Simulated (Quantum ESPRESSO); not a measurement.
# GaS: electron bands

A single layer of GaS with a hexagonal cell, 4.6 Å from its lowest to its highest nuclei, with a = 3.630 Å in the plane. The plot shows bands computed with PBE in Quantum ESPRESSO (a plane-wave cutoff of 1415 eV). Dots are the computed points. Zero is the top of the valence band.

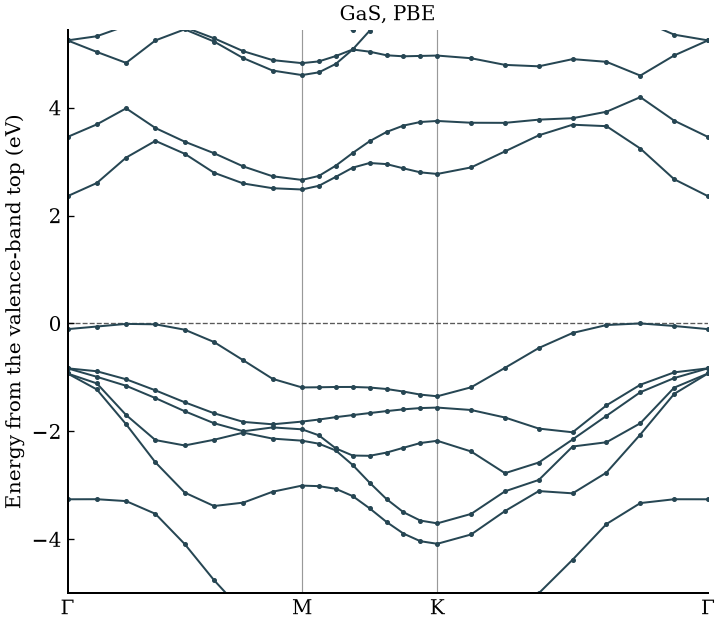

**Where on the path is the highest filled state?** Between Γ and K (about 25 % of the way from Γ). Another maximum, between Γ and M (about 25 % of the way from Γ), lies only 9 meV lower.

**Where is the bottom of the conduction band?** At Γ.

**Is the gap on this path direct, and how large is it?** Indirect, 2.36 eV; the smallest vertical gap is 2.46 eV.

Gaps from PBE tend to fall short of measured ones, often by a third or more.

Measured cost of this study's runs, whether or not they are used above (Quantum ESPRESSO's pw.x, PBE, GaS, 4 atoms, cutoff 104 Ry), all on 4 MPI ranks of Intel Xeon Platinum 8259CL at 2.50GHz (Skylake/Cascade Lake), shared host:

| run | k-mesh | wall time |
| --- | --- | --- |
| SCF | 9×9×1 | 2.2 min |
| bands at fixed density | – | 65 s |

Each time is that of one step. Some steps read the files of earlier runs, which need not all be listed here.

[This study's Quantum ESPRESSO runs used version 7.5.]
